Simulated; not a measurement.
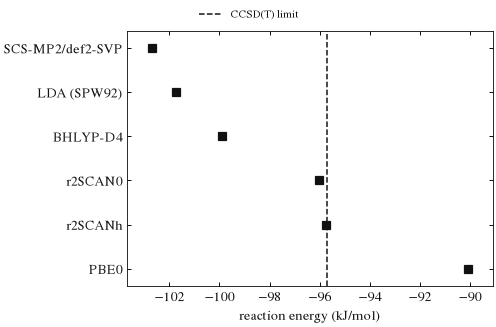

Electronic reaction energy of CH₄BFO (CB(O)F) + C₂H₇N (CNC) → C₂H₇BFNO (CN(C)B(O)F) + CH₄ (C) (SMILES in brackets) at several levels (functionals in def2-TZVPP unless a basis is named), isolated molecules at PBE0-D4 triple-zeta geometries, minima by their frequencies, no zero-point or thermal terms. The line is frozen-core CCSD(T) at the basis limit (MP2 extrapolated from triple and quadruple zeta, plus CCSD(T) less MP2 in a smaller set). No dispersion term is added to r2SCAN0, r2SCANh and PBE0. The distance of SCS-MP2/def2-SVP to the limit includes basis error.

### Which level comes closest to the line (CCSD(T) limit), and which misses most?

Closest r2SCANh (−95.7 kJ/mol), against −95.7 kJ/mol; farthest SCS-MP2/def2-SVP (−102.7 kJ/mol).

### What do zero-point energy and temperature add?

Zero-point change −3.5 kJ/mol; at 298.15 K and 1 bar the CCSD(T) limit plus thermal terms gives an enthalpy of reaction of −96.7 and a free energy of −87.9 kJ/mol (harmonic PBE0-D4 modes, ideal gas).

Caveats: one conformer of each flexible molecule.
